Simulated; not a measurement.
# Single-point calculation of CaPb3

The run: single-point calculation of CaPb3 (4 atoms in the cell). Method and program: DFT, PBE, plane waves, PAW, no spin polarisation.

The structure was built on a prototype by a generator; it need not be a known phase.

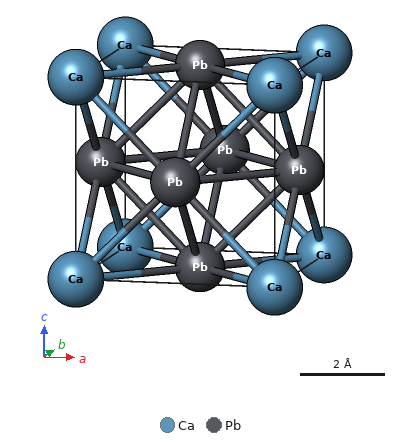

The structure (ball-and-stick view of the cell of the calculation, seen slightly off an axis). An atom can appear more than once, as a periodic image.

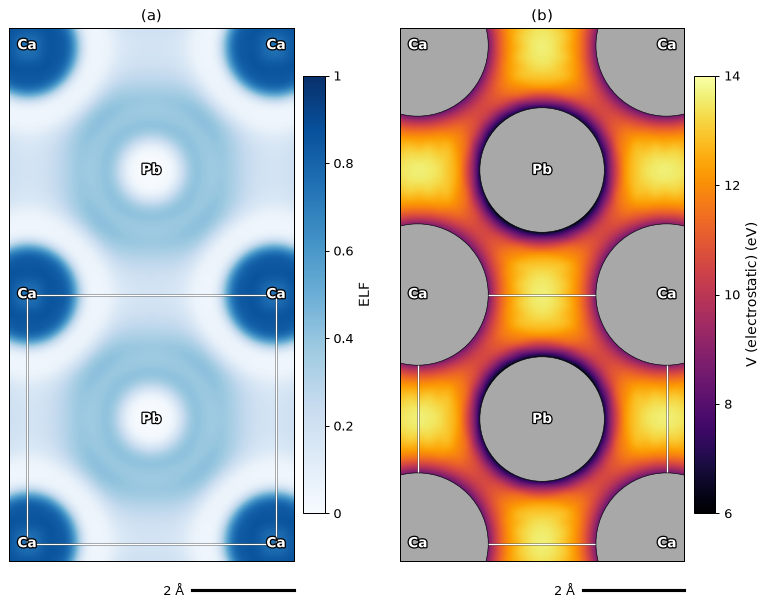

(a) ELF; (b) electrostatic potential energy of an electron on the (100) plane of the conventional cell. Grey discs, where drawn, cover atomic cores. The strong features right at Ca lie inside the PAW spheres (semicore, d or f shells) and say nothing about bonding. Outside the cores the potential energy rises away from the atoms and is highest about 2.4 Å from the nearest atoms; outside the discs it spans about 8 eV, and its zero is arbitrary. In a PAW calculation such maps are meaningful between the atoms, not at the nuclei.

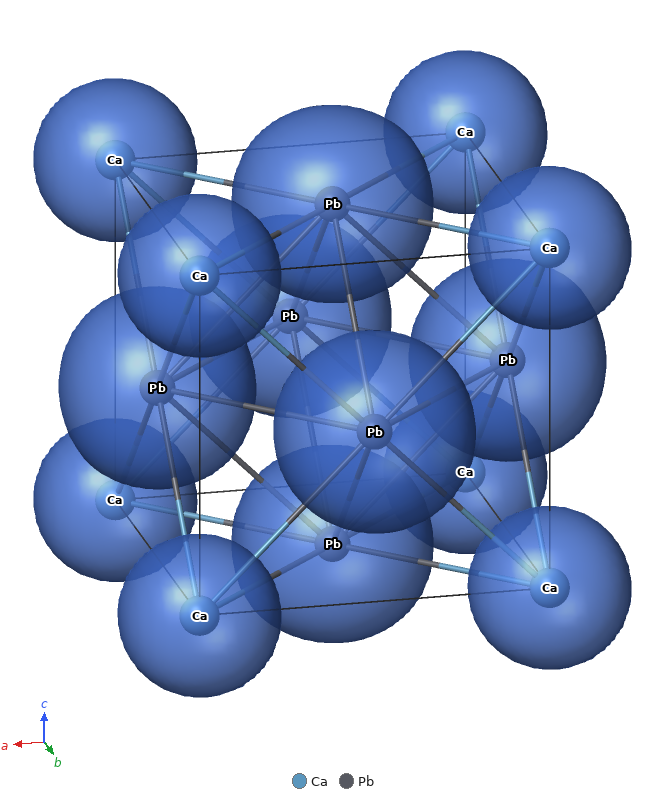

Isosurface of the valence charge density (pseudo) at 0.2 e/Å³ (blue), seen at an oblique angle. Sticks mark near contacts. The outline is the cell set on symmetry axes. At this value the density breaks into separate islands; it holds about 85 % of the electrons treated as valence (semicore included). It is pinched off along the Ca–Pb (3.46 Å) and Pb–Pb (3.46 Å) contacts. On the grid the lowest density along these lines, outside the cores, is 0.08 e/Å³ (Ca–Pb, 3.46 Å) and 0.14 e/Å³ (Pb–Pb, 3.46 Å).

These pictures come from the run below.

Input file
```yaml
crystal:
  lattice:
    - [4.8910011151, 0.0, 0.0]
    - [0.0, 4.8910011151, 0.0]
    - [0.0, 0.0, 4.8910011151]
  atoms:
    - { symbol: Ca, position: [0.0, 0.0, 0.0] }
    - { symbol: Pb, position: [0.0, 0.5, 0.5] }
    - { symbol: Pb, position: [0.5, 0.5, 0.0] }
    - { symbol: Pb, position: [0.5, 0.0, 0.5] }
basis:
  ecutwfc: 420
  ecutrho_ratio: 4
kpoints:
  mp_grid: { grid: [8, 8, 8] }
hamiltonian:
  xc: pbe
scf:
  occupations: { method: tetrahedron }
  n_extra_bands: 2
output:
  forces: true
  stress: true
  write_density: true
  write_potential: true
  elf: true
  volumetric_format: npy
```

Run as:
```bash
dft run input.yaml --threads 4 --pin off --max-ram 9216MiB --backend cpu --events-out ev --progress --plain --runs-dir out
```

Log
```
Warning: output.forces, output.stress, relax.cell or npt_langevin: where a Kohn–Sham band that disperses or a degenerate level is filled in part under the method tetrahedron, the forces or the stress that this run publishes need not agree with its energy (scf.occupations.method in the input reference, under Limitations); prefer a smearing scheme for the forces or the stress
scf.n_extra_bands = 2 over 26 filled bands (N_el = 52.0): the run solves 28 bands
Engine: dft, aarch64-unknown-linux-gnu
Pseudopotentials: kind: paw
Pseudopotential: Ca, paw, valence charge 10, recommended cutoff 420 eV (normal), Ca.paw
Pseudopotential: Pb, paw, valence charge 14, recommended cutoff 420 eV (normal), Pb.paw
Functional definition: PBE
  parameter kappa = 0.804
  parameter beta = 0.06672455060314922
  exchange = pbe_x(kappa = kappa, mu = beta*pi^2/3)
  correlation = pbe_c(beta = beta)
Crystal: 4 atoms, lattice volume = 117.002 Å³
Basis set: ecut = 420 eV, 2301 PW (Γ), exchange–correlation on 72×72×72 points (8 copies of the dense FFT grid, shifted against one another)
Bands: 28, of which v1, the nominal top of the filled ones, is band 26 counted from 1 (25 counted from 0)
Symmetry: 48 space group operations
Space group: Pm-3m (ITA 221), of the structure as read, at distance tolerance 4.9e-5 Å
k-points: 35 of 512
Non-local potential: Ca, projectors of the file, l = 0: 3, l = 1: 2, l = 2: 2
Non-local potential: Pb, projectors of the file, l = 0: 2, l = 1: 2, l = 2: 2, l = 3: 2
PAW form: soft (Blöchl's): semilocal exchange-correlation on the pseudo side does not see the compensation charge
PAW one-centre angular grid: Ca, 110 points (default); XC on 64 Gauss nodes
PAW one-centre angular grid: Pb, 590 points (default); XC on 64 Gauss nodes
Initial density: superposition of atomic densities (neutral atoms: chi_scale 0, normalization atom), corrected by the library's trained network
Initial wavefunctions: pseudopotential atomic-orbital guess
Functional: x = pbe(κ = 0.804, μ = 0.2195149727645171), c = pbe(β = 0.06672455060314922)
SCF iter   1: F=—  HF=-37537.387108 eV  |F-HF|=—  |Δ(HF+E_count)|=         —  Δρ=1.56e-3  dr2=8.80e-3  ethr=1.77e-3  ⟨swp⟩=9.8  Hψ=4997  notcnv=0
preconditioner: auto → Kerker (q_TF=auto, 2.383 Å⁻¹)  [metal: no gap  n_scr=26 (ndim 8)  ℏωp=24.3 eV  f_vac=0.000]
SCF iter   2: F=—  HF=-37537.387853 eV  |F-HF|=—  |Δ(HF+E_count)|=   7.44e-4  Δρ=9.80e-4  dr2=3.19e-3  ethr=1.69e-5  ⟨swp⟩=3.7  Hψ=2423  notcnv=0
SCF iter   3: F=—  HF=-37537.386944 eV  |F-HF|=—  |Δ(HF+E_count)|=   9.09e-4  Δρ=2.63e-4  dr2=2.39e-4  ethr=6.14e-6  ⟨swp⟩=3.0  Hψ=1229  notcnv=0
SCF iter   4: F=—  HF=-37537.386840 eV  |F-HF|=—  |Δ(HF+E_count)|=   1.04e-4  Δρ=8.87e-5  dr2=8.99e-6  ethr=4.60e-7  ⟨swp⟩=3.3  Hψ=1267  notcnv=0
SCF iter   5: F=—  HF=-37537.386867 eV  |F-HF|=—  |Δ(HF+E_count)|=   2.74e-5  Δρ=1.58e-5  dr2=5.01e-7  ethr=1.73e-8  ⟨swp⟩=3.9  Hψ=2070  notcnv=0
SCF iter   6: F=-37537.386866 eV  HF=-37537.386866 eV  |F-HF|=4.95e-9  |Δ(HF+E_count)|=   1.26e-6  Δρ=4.79e-6  dr2=2.89e-8  ethr=1.92e-10  ⟨swp⟩=9.7  Hψ=7126  notcnv=0
SCF 1 converged in 6 iterations: F = -37537.386866 eV  dr2 = 2.89e-8
  Residual-converged pass: ⟨swp⟩=1.0  Hψ=1120  notcnv=0  max |occ|·‖R‖ = 7.1e-9 eV (tolerance 1.0e-8 eV)  dr2=2.89e-8  dr2_onsite=3.64e-9  max |Δocc| = 4.8e-10
  greatest PAW one-centre occupation: 0.995 electrons in one spin orbital (limit 2), on the Ca atom at site 0 (counted from 0), in its partial waves of l = 0
SCF converged after 6 iterations
Stability not checked: this state was not tested for a lower state beside it, because cold or Methfessel-Paxton smearing, or corrected tetrahedra, fill the levels in a way that the test cannot read (fill_not_monotonic; see scf.lower_state_search)
Free energy (F): -37537.386866 eV
Harris-Foulkes:  -37537.386866 eV  (|F-HF|=4.95e-9)
Internal energy: -37537.386418 eV  (E = F + TS)
E sigma→0 (E₀):  -37537.386866 eV
Entropy (-TS):   -0.000448 eV (-0.112 meV/atom)
Fermi energy:    10.652861 eV
--- Per-component energies (eV) ---
  E_band       = -241.257971
  E_kinetic    = 1148.846250
  E_local      = -3777.420302  (includes V_loc(G=0)·N_el)
  E_nonlocal   = 1112.163325
  E_hartree    = 1459.620384
  E_xc         = -799.946082
  E_vxc        = -569.548665  (∫ρ·V_xc dr)
  E_paw        = -32078.381875  (= ΣΔE_a)
  E_vpaw       = -1074.546536  (= ΣTr[D̂ρ^β])
  E_aug_tail   = 0.000130  (compensation charges beyond the density's cutoff)
  E_ewald      = -4602.268249
  E_smearing   = -0.000448  (= −TS)
  E_closure    = 0.000000  (closes the sum)
  Σ components = -37537.386866   (vs F -37537.386866, Δ=0.00e0)
--- Forces (eV/Å), atoms counted from 1 ---
  atom   1  Ca    -0.00000000     0.00000000    -0.00000000
  atom   2  Pb     0.00000000     0.00000000     0.00000000
  atom   3  Pb     0.00000000     0.00000000    -0.00000000
  atom   4  Pb     0.00000000    -0.00000000    -0.00000000
  max |Σ_I F_I| component: 6.52e-29 eV/Å
--- Stress (GPa, compression-positive) ---
        1.881019      -0.000000       0.000000
       -0.000000       1.881019       0.000000
        0.000000       0.000000       1.881019
  P = ⅓ Tr σ = 1.8810 GPa (18.810 kbar)
--- Band table (eV; the first three rows and the last of 35) ---
  k-point 0: bands = ["-30.9910", "-12.0202", "-12.0202", "-12.0202", "-6.5410", "-6.5410", "-6.5410", "-6.5258", "-6.3806", "-6.3806", "-6.2816", "-6.2816", "-6.2816", "-6.2263", "-6.2263", "-6.1053", "-6.0841", "-6.0841", "-6.0841", "-0.6177", "3.9053", "3.9053", "7.9655", "7.9655", "7.9655", "12.3994", "12.7405", "12.7405"]
  k-point 1: bands = ["-30.9910", "-12.0221", "-12.0204", "-12.0204", "-6.5384", "-6.5255", "-6.5255", "-6.5149", "-6.3784", "-6.3707", "-6.2843", "-6.2811", "-6.2811", "-6.2349", "-6.2261", "-6.1135", "-6.1023", "-6.1023", "-6.0841", "-0.5224", "3.5556", "3.9346", "8.0509", "8.0509", "8.2676", "11.6686", "12.1458", "12.1458"]
  k-point 2: bands = ["-30.9909", "-12.0268", "-12.0210", "-12.0210", "-6.5318", "-6.4849", "-6.4810", "-6.4810", "-6.3728", "-6.3434", "-6.2909", "-6.2802", "-6.2802", "-6.2594", "-6.2257", "-6.1528", "-6.1528", "-6.1368", "-6.0841", "-0.2437", "2.7857", "4.0089", "8.2853", "8.2853", "8.9166", "10.6908", "11.4572", "11.4572"]
  k-point 34: bands = ["-30.9904", "-12.0271", "-12.0271", "-12.0271", "-6.4467", "-6.4467", "-6.4467", "-6.4260", "-6.4023", "-6.4023", "-6.4023", "-6.2608", "-6.2608", "-6.2608", "-6.2434", "-6.2434", "-6.1091", "-6.1091", "-6.1091", "2.3765", "2.3765", "2.3765", "6.2450", "7.3474", "7.3474", "7.3474", "11.8817", "13.9238"]
```

File rho_z.tsv
```
# z_ang	rho[e/angstrom^3]
# format = dft-planar-average/11
# lattice	4.891001115	0.000000000	0.000000000
# lattice	0.000000000	4.891001115	0.000000000
# lattice	0.000000000	0.000000000	4.891001115
# sites	4
# site	20	0.000000000	0.000000000	0.000000000
# site	82	0.000000000	2.445500558	2.445500558
# site	82	2.445500558	2.445500558	0.000000000
# site	82	2.445500558	0.000000000	2.445500558
0.000000	8.405424e-1
0.135861	8.003360e-1
0.271722	6.920079e-1
0.407583	5.465260e-1
0.543445	4.000475e-1
0.679306	2.806553e-1
0.815167	2.003259e-1
0.951028	1.558128e-1
1.086889	1.372368e-1
1.222750	1.370964e-1
1.358611	1.531309e-1
1.494473	1.872697e-1
1.630334	2.464958e-1
1.766195	3.403152e-1
1.902056	4.720912e-1
2.037917	6.319074e-1
2.173778	7.943213e-1
2.309639	9.200128e-1
2.445501	9.680062e-1
2.581362	9.200128e-1
2.717223	7.943213e-1
2.853084	6.319074e-1
2.988945	4.720912e-1
3.124806	3.403152e-1
3.260667	2.464958e-1
3.396529	1.872697e-1
3.532390	1.531309e-1
3.668251	1.370964e-1
3.804112	1.372368e-1
3.939973	1.558128e-1
4.075834	2.003259e-1
4.211695	2.806553e-1
4.347557	4.000475e-1
4.483418	5.465260e-1
4.619279	6.920079e-1
4.755140	8.003360e-1
```

File v_z.tsv
```
# z_ang	v_es[eV]	v_tot[eV]
# format = dft-planar-average/11
# xc	pbe
# density_cutoff_ev	1680
# datasets	Ca=:simpson_from_first_knot:soft	Pb=:simpson_from_first_knot:soft
# lattice	4.891001115	0.000000000	0.000000000
# lattice	0.000000000	4.891001115	0.000000000
# lattice	0.000000000	0.000000000	4.891001115
# sites	4
# site	20	0.000000000	0.000000000	0.000000000
# site	82	0.000000000	2.445500558	2.445500558
# site	82	2.445500558	2.445500558	0.000000000
# site	82	2.445500558	0.000000000	2.445500558
0.000000	2.712997e-1	-1.103957e1
0.135861	5.191390e-1	-1.068622e1
0.271722	1.258705e0	-9.636882e0
0.407583	2.466825e0	-7.947017e0
0.543445	4.070007e0	-5.751026e0
0.679306	5.917913e0	-3.292154e0
0.815167	7.750541e0	-9.353404e-1
0.951028	9.211083e0	8.901776e-1
1.086889	1.001461e1	1.870442e0
1.222750	1.022236e1	2.058953e0
1.358611	9.960872e0	1.565136e0
1.494473	8.918371e0	1.187330e-1
1.630334	7.051548e0	-2.257145e0
1.766195	4.901194e0	-5.028513e0
1.902056	3.046573e0	-7.578254e0
2.037917	1.750037e0	-9.533918e0
2.173778	9.886301e-1	-1.081646e1
2.309639	6.246929e-1	-1.150280e1
2.445501	5.214356e-1	-1.171441e1
2.581362	6.246929e-1	-1.150280e1
2.717223	9.886301e-1	-1.081646e1
2.853084	1.750037e0	-9.533918e0
2.988945	3.046573e0	-7.578254e0
3.124806	4.901194e0	-5.028513e0
3.260667	7.051548e0	-2.257145e0
3.396529	8.918371e0	1.187330e-1
3.532390	9.960872e0	1.565136e0
3.668251	1.022236e1	2.058953e0
3.804112	1.001461e1	1.870442e0
3.939973	9.211083e0	8.901776e-1
4.075834	7.750541e0	-9.353404e-1
4.211695	5.917913e0	-3.292154e0
4.347557	4.070007e0	-5.751026e0
4.483418	2.466825e0	-7.947017e0
4.619279	1.258705e0	-9.636882e0
4.755140	5.191390e-1	-1.068622e1
```

Results in brief

| quantity | value |
| --- | --- |
| outcome | converged |
| space group (tolerance 0.01 Å) | Pm-3m (221) |
| electrons treated | 52 |
| free energy | −37537.3869 eV |
| Fermi energy | 10.653 eV |
| pressure | 1.88 GPa |
| largest force (length of the vector) | under 0.001 eV/Å |
| hardware | 4 threads of Arm Neoverse V1, 24 GiB of memory available, shared host |
| wall time | 2.7 s (CPU time 9.9 s) |
| peak memory | 0.46 GiB |

Settings chosen away from the usual ones: scf.n_extra_bands = 2, scf.occupations.width = null, scf.occupations.method = "tetrahedron". Warnings of the run: forces and stress from tetrahedron occupations may miss the slope of the energy. Spin–orbit coupling is left out, which matters for Pb.
